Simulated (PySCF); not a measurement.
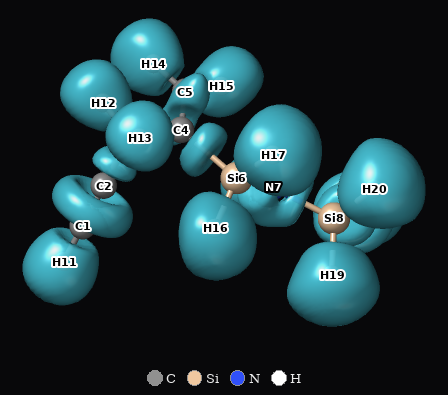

Figure 1: C₇H₁₁NSi₂. Isosurface of the electron localisation function at 0.75 (cyan), seen at a tilt. Only the valence region is drawn (cores and ρ < 0.01 e/Å³ removed).

Geometry: GFN2-xTB.

Theory: PySCF, PBE0/pcSseg-1, SCF density, gas phase, non-relativistic.

Input

```
{"job": {"kind": "nmr", "xc": "PBE0", "basis": "pcSseg-1"}, "charge": 0, "multiplicity": 1}
C     -3.317109    -1.405742    -1.438281
C     -3.155072    -0.529780    -0.639461
C     -2.917953     0.541547     0.307091
C     -1.453386     0.897522     0.327632
C     -1.039303     2.067917    -0.134293
Si    -0.285210    -0.390853     1.060821
N      1.231898    -0.229818     0.251259
Si     2.748510    -0.952625     0.678648
C      3.940314    -0.353863    -0.606847
C      4.707049     0.025622    -1.451008
H     -3.476759    -2.175656    -2.132115
H     -3.525193     1.407845     0.024473
H     -3.228784     0.205504     1.301253
H     -1.716823     2.809042    -0.535358
H      0.003251     2.340218    -0.126687
H     -0.853312    -1.736997     0.907979
H     -0.057590    -0.119683     2.486614
H      1.184199     0.152587    -0.679692
H      2.688209    -2.419630     0.633917
H      3.135719    -0.476202     2.008974
H      5.378426     0.359987    -2.189850
```

Launched as:

```sh
OMP_NUM_THREADS=1 python probes_run.py task.json out
```

**Identify the bonds, lone pairs and shells in this picture.**

The surface consists of five regions between bonded C–C atoms (shared pairs), two regions between bonded C–Si atoms (shared pairs), ten regions around hydrogen nuclei and one joined region spread over several atoms (H, N), in which their bonds and any lone pairs are merged.

Values along some short contacts:
C–C (1.20 Å): the ELF peaks at about 0.85 between the atoms: a multiple bond. Si–N (1.73 Å): the ELF peaks at about 0.90 between the atoms, as expected for a polar covalent bond.

The PBE0/pcSseg-1 NMR shielding run behind this (21 atoms in its input) took 77 s of wall time on one thread of Arm Neoverse V1, with a peak memory of 1.1 GiB. The host was shared, so the time is rough.
